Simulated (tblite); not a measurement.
**Geometry relaxation of C₆H₁₂Si (charge +1)**

C₆H₁₂Si, charge +1, multiplicity 2, computed with GFN2-xTB geometry optimisation, gas phase (tblite 0.8.0).

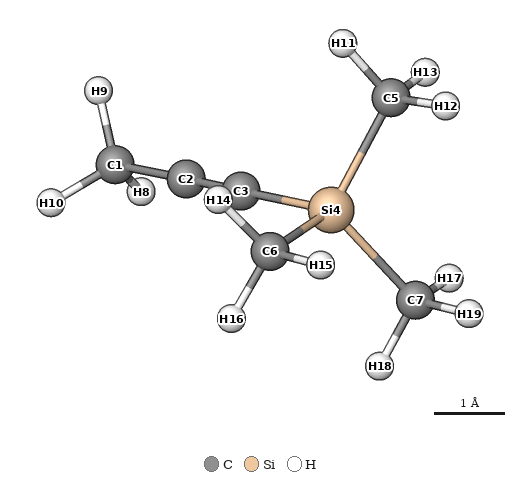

The input geometry (ball-and-stick view, seen at a tilt; atoms are numbered from 1 in the order of the input).

Key numbers:

```csv
quantity,value
outcome,converged
total energy,−548.0332 eV
hardware,"1 CPU thread, shared host"
peak memory,0.42 GiB
```

Input file:
```
{"job": {"kind": "relax", "xc": "GFN2-xTB", "basis": "xTB"}, "charge": 1, "multiplicity": 2}
C      3.694400    -0.022400    -0.159700
C      2.216700    -0.008500    -0.116600
C      1.026000    -0.024700    -0.039700
Si    -0.833900     0.015700     0.014100
C     -1.510300    -0.947900    -1.431600
C     -1.386600    -0.817600     1.629000
C     -1.415300     1.792500    -0.025800
H      4.069300     0.951900    -0.535200
H      4.057600    -0.822000    -0.817100
H      4.107900    -0.177500     0.848500
H     -1.174800    -1.995200    -1.434000
H     -2.617300    -0.946700    -1.438600
H     -1.177100    -0.489000    -2.370000
H     -1.017300    -1.860100     1.677400
H     -2.481800    -0.802500     1.719700
H     -0.975100    -0.277900     2.529900
H     -1.073900     2.291000    -0.932500
H     -1.025500     2.342000     0.839500
H     -2.518000     1.843100     0.024300
```

The first line tells a small driver script what to run in tblite; the rest is the geometry in Å.

Launch command:
```bash
OMP_NUM_THREADS=1 python <driver script> task.json out
```

Log:
```
step      E/eV     max force
  0    -547.78333    4.578
  1    -547.70700    6.942
  2    -547.99425    1.028
  3    -548.00684    0.431
  4    -548.01339    0.366
  5    -548.01729    0.111
  6    -548.01863    0.099
  7    -548.02029    0.097
  8    -548.02095    0.066
  9    -548.02135    0.051
 10    -548.02165    0.050
 11    -548.02200    0.060
 12    -548.02222    0.045
 13    -548.02231    0.023
 14    -548.02234    0.011
 15    -548.02236    0.016
 16    -548.02238    0.015
 17    -548.02240    0.017
 18    -548.02242    0.022
 19    -548.02245    0.028
 20    -548.02250    0.030
 21    -548.02256    0.023
 22    -548.02260    0.013
 23    -548.02263    0.014
 24    -548.02266    0.018
 25    -548.02268    0.014
 26    -548.02269    0.006
 27    -547.99692    1.101
 28    -548.01849    0.332
 29    -548.02128    0.602
 30    -548.02432    0.177
 31    -548.02549    0.104
 32    -548.02727    0.103
 33    -548.02838    0.112
 34    -548.02958    0.089
 35    -548.03012    0.060
 36    -548.03047    0.044
 37    -548.03068    0.049
 38    -548.03081    0.028
 39    -548.03088    0.024
 40    -548.03097    0.026
 41    -548.03110    0.041
 42    -548.03126    0.047
 43    -548.03145    0.033
 44    -548.03167    0.035
 45    -548.03192    0.042
 46    -548.03217    0.043
 47    -548.03237    0.039
 48    -548.03249    0.024
 49    -548.03256    0.021
 50    -548.03262    0.017
 51    -548.03266    0.019
 52    -548.03270    0.016
 53    -548.03274    0.020
 54    -548.03278    0.022
 55    -548.03283    0.020
 56    -548.03287    0.016
 57    -548.03290    0.014
 58    -548.03293    0.016
 59    -548.03296    0.012
 60    -548.03299    0.015
 61    -548.03303    0.019
 62    -548.03309    0.021
 63    -548.03314    0.019
 64    -548.03318    0.013
 65    -548.03320    0.011
 66    -548.03321    0.014
 67    -548.03322    0.011
 68    -548.03323    0.006
```

Trajectory as extended XYZ (Å, eV, eV/Å), 5 of the 69 frames kept, from step=0 to step=68:
```
19
Properties=species:S:1:pos:R:3:forces:R:3 step=0 energy=-547.78333
C     3.6944   -0.0224   -0.1597   -1.2150   0.3380  -0.0150
C     2.2167   -0.0085   -0.1166    4.5760  -0.0640  -0.1200
C     1.0260   -0.0247   -0.0397   -2.9180   0.0340   0.1150
Si   -0.8339    0.0157    0.0141    1.2270  -0.2110   0.3790
C    -1.5103   -0.9479   -1.4316   -0.8230  -0.8360  -1.2230
C    -1.3866   -0.8176    1.6290    0.0000  -0.2700   1.6620
C    -1.4153    1.7925   -0.0258   -0.7040   1.1480   0.3100
H     4.0693    0.9519   -0.5352   -0.2750  -0.4850   0.1610
H     4.0576   -0.8220   -0.8171   -0.1960   0.1760   0.1290
H     4.1079   -0.1775    0.8485   -0.2470   0.0280  -0.2650
H    -1.1748   -1.9952   -1.4340   -0.1100   0.4150   0.0570
H    -2.6173   -0.9467   -1.4386    0.5870  -0.0040   0.0620
H    -1.1771   -0.4890   -2.3700   -0.0690  -0.1330   0.2400
H    -1.0173   -1.8601    1.6774   -0.2920   0.6230  -0.1060
H    -2.4818   -0.8025    1.7197    0.4300  -0.0940  -0.1150
H    -0.9751   -0.2779    2.5299   -0.3480  -0.4790  -1.0100
H    -1.0739    2.2910   -0.9325   -0.0830  -0.0580   0.1110
H    -1.0255    2.3420    0.8395   -0.0770  -0.1130  -0.2670
H    -2.5180    1.8431    0.0243    0.5340  -0.0140  -0.1050
19
Properties=species:S:1:pos:R:3:forces:R:3 step=17 energy=-548.02240
C     3.6854   -0.0176   -0.1560    0.0040  -0.0010   0.0020
C     2.2662   -0.0157   -0.1022    0.0050   0.0020   0.0030
C     1.0476   -0.0131   -0.0517    0.0090   0.0010   0.0030
Si   -0.7893    0.0026    0.0294    0.0020   0.0090  -0.0140
C    -1.5217   -0.9639   -1.4685    0.0010   0.0040   0.0050
C    -1.3862   -0.8273    1.6637   -0.0030  -0.0020   0.0050
C    -1.4240    1.8230   -0.0144   -0.0010  -0.0050   0.0000
H     4.0486    0.9396   -0.5357    0.0010  -0.0050  -0.0010
H     4.0377   -0.8141   -0.8147   -0.0020   0.0040   0.0010
H     4.0981   -0.1785    0.8421    0.0050  -0.0010  -0.0030
H    -1.1818   -1.9940   -1.4421   -0.0040   0.0030   0.0010
H    -2.6063   -0.9456   -1.4311    0.0010   0.0000   0.0010
H    -1.1896   -0.5075   -2.3952   -0.0040   0.0000   0.0010
H    -1.0404   -1.8550    1.6981   -0.0030   0.0000  -0.0010
H    -2.4701   -0.8138    1.7160   -0.0010   0.0010  -0.0030
H    -0.9816   -0.2904    2.5151   -0.0020   0.0020   0.0000
H    -1.0869    2.3041   -0.9266   -0.0050  -0.0030  -0.0010
H    -1.0323    2.3696    0.8371   -0.0020  -0.0060   0.0000
H    -2.5085    1.8419    0.0187   -0.0010  -0.0040   0.0010
19
Properties=species:S:1:pos:R:3:forces:R:3 step=34 energy=-548.02958
C     3.6920   -0.0083   -0.1327   -0.0090  -0.0050   0.0040
C     2.2707   -0.0118   -0.0949   -0.0610   0.0130  -0.0150
C     1.0519   -0.0064   -0.0555    0.0670   0.0010  -0.0120
Si   -0.7860   -0.0324   -0.0671    0.0440   0.0650   0.0420
C    -1.5155   -1.0279   -1.4958   -0.0310  -0.0260  -0.0510
C    -1.3985   -0.6756    1.6769   -0.0010  -0.0230   0.0330
C    -1.4194    1.7978    0.1656    0.0060   0.0090  -0.0090
H     4.0463    0.9547   -0.5101    0.0000  -0.0090   0.0150
H     4.0596   -0.7984   -0.7875   -0.0100  -0.0030  -0.0110
H     4.0986   -0.1468    0.8706    0.0000   0.0160   0.0100
H    -1.1832   -2.0644   -1.4710   -0.0020   0.0200   0.0120
H    -2.6041   -1.0352   -1.4715    0.0130   0.0140   0.0010
H    -1.2102   -0.6228   -2.4591   -0.0130   0.0090   0.0270
H    -1.0698   -1.7034    1.7519    0.0060  -0.0610  -0.0010
H    -2.4780   -0.6222    1.7264   -0.0380   0.0000  -0.0140
H    -0.9606   -0.0891    2.4732    0.0220   0.0290   0.0210
H    -1.1024    2.3550   -0.7076    0.0010  -0.0040  -0.0510
H    -0.9972    2.2535    1.0534    0.0310  -0.0220   0.0180
H    -2.5005    1.8077    0.2366   -0.0250  -0.0240  -0.0210
19
Properties=species:S:1:pos:R:3:forces:R:3 step=51 energy=-548.03266
C     3.6966   -0.0035   -0.1311   -0.0070  -0.0010   0.0010
C     2.2755    0.0040   -0.1045   -0.0050  -0.0070   0.0080
C     1.0573    0.0033   -0.0626    0.0090  -0.0010   0.0080
Si   -0.7798   -0.0344   -0.0467    0.0180  -0.0060   0.0010
C    -1.5223   -1.0134   -1.4836   -0.0080  -0.0010  -0.0050
C    -1.3973   -0.6973    1.6879    0.0020   0.0040  -0.0060
C    -1.4164    1.7966    0.1447    0.0010   0.0000   0.0000
H     4.0653    0.9551   -0.5053   -0.0040  -0.0060   0.0070
H     4.0604   -0.7984   -0.7830    0.0020   0.0060   0.0030
H     4.0901   -0.1447    0.8774    0.0080   0.0070  -0.0090
H    -1.1978   -2.0517   -1.4718   -0.0010   0.0050   0.0040
H    -2.6101   -1.0091   -1.4506   -0.0040   0.0000  -0.0050
H    -1.2190   -0.5958   -2.4413   -0.0060   0.0020   0.0020
H    -1.0766   -1.7297    1.7582    0.0000  -0.0010  -0.0080
H    -2.4783   -0.6377    1.7285   -0.0020  -0.0060   0.0090
H    -0.9612   -0.1175    2.4917    0.0020   0.0020  -0.0010
H    -1.1040    2.3322   -0.7445   -0.0050  -0.0020  -0.0070
H    -0.9908    2.2682    1.0225    0.0040   0.0010   0.0010
H    -2.4980    1.7978    0.2160   -0.0030   0.0040  -0.0040
19
Properties=species:S:1:pos:R:3:forces:R:3 step=68 energy=-548.03323
C     3.6991   -0.0016   -0.1244   -0.0020   0.0010   0.0010
C     2.2784   -0.0041   -0.0874   -0.0040  -0.0030  -0.0030
C     1.0601   -0.0066   -0.0473    0.0020   0.0000  -0.0020
Si   -0.7773   -0.0378   -0.0434    0.0030   0.0030  -0.0020
C    -1.5311   -1.0045   -1.4830   -0.0030  -0.0010  -0.0030
C    -1.3924   -0.7036    1.6890    0.0010   0.0010   0.0000
C    -1.4159    1.7953    0.1326    0.0020  -0.0060   0.0000
H     4.0561    0.9597   -0.5025    0.0010   0.0010   0.0020
H     4.0633   -0.7929   -0.7803    0.0020   0.0010   0.0010
H     4.1055   -0.1387    0.8793   -0.0020   0.0010   0.0020
H    -1.2100   -2.0439   -1.4769   -0.0020   0.0020  -0.0020
H    -2.6187   -0.9960   -1.4422    0.0000  -0.0020  -0.0040
H    -1.2338   -0.5840   -2.4411   -0.0010   0.0010   0.0030
H    -1.0725   -1.7368    1.7525    0.0010   0.0000   0.0030
H    -2.4732   -0.6447    1.7346   -0.0010   0.0010   0.0020
H    -0.9535   -0.1285    2.4947    0.0020   0.0020   0.0010
H    -1.1104    2.3202   -0.7654    0.0000  -0.0020   0.0010
H    -0.9832    2.2755    1.0023    0.0000   0.0000  -0.0020
H    -2.4970    1.7973    0.2108    0.0010  -0.0010   0.0020
```

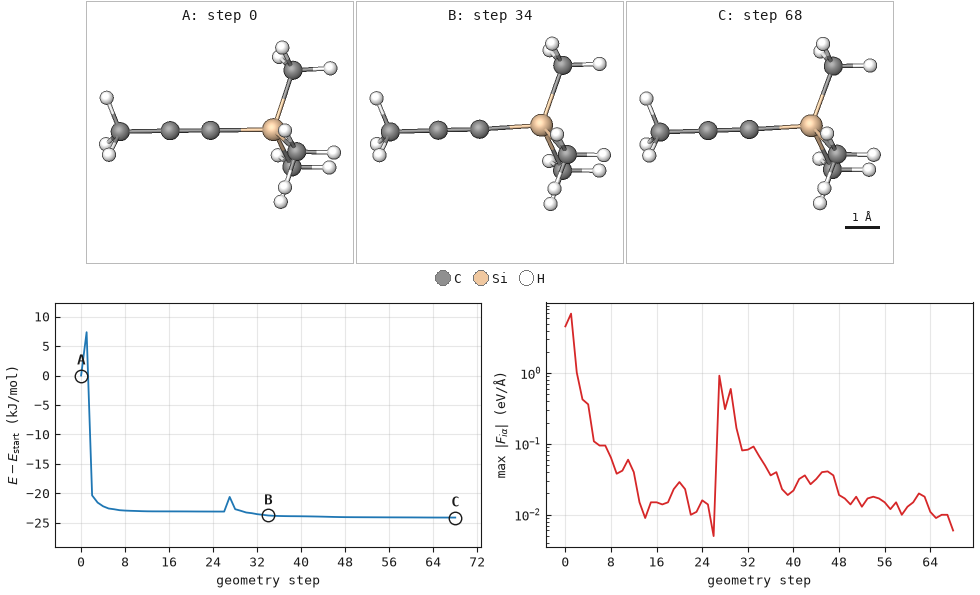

Frames of the relaxation (ball-and-stick view, seen at a tilt) above the curves, on which the letters mark them (steps are counted from 0).

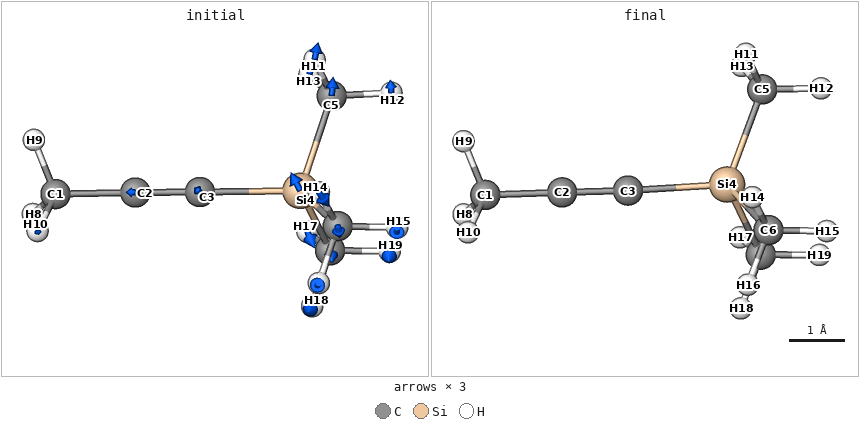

Before (left) and after (right) the relaxation, at one scale (ball-and-stick view, seen at a tilt). The blue arrows give the displacements, magnified 3 times. The largest move after the best rigid fit is that of H13, 0.16 Å. By element the largest moves are H 0.16 Å, Si 0.13 Å, C 0.12 Å. Distances before and after: Si4–C7 1.870 → 1.949 Å, C1–C2 1.478 → 1.421 Å, Si4–C6 1.899 → 1.955 Å, C6–H16 1.128 → 1.083 Å. Among the angles that change: C6–Si4–C7 110.2° → 97.9°, C3–Si4–C5 109.2° → 113.9°, Si4–C6–H14 110.7° → 106.5°. The energy falls by 24.1 kJ/mol in 68 geometry steps. Largest force component: 4.6 eV/Å at the start, 0.006 eV/Å at the end. (Atoms are counted from 1 in the order of the input.)

The GFN2-xTB geometry optimisation behind this (19 atoms in its input) took 0.42 s of wall time on one thread of Intel Xeon Platinum 8259CL. The machine was shared with other jobs.
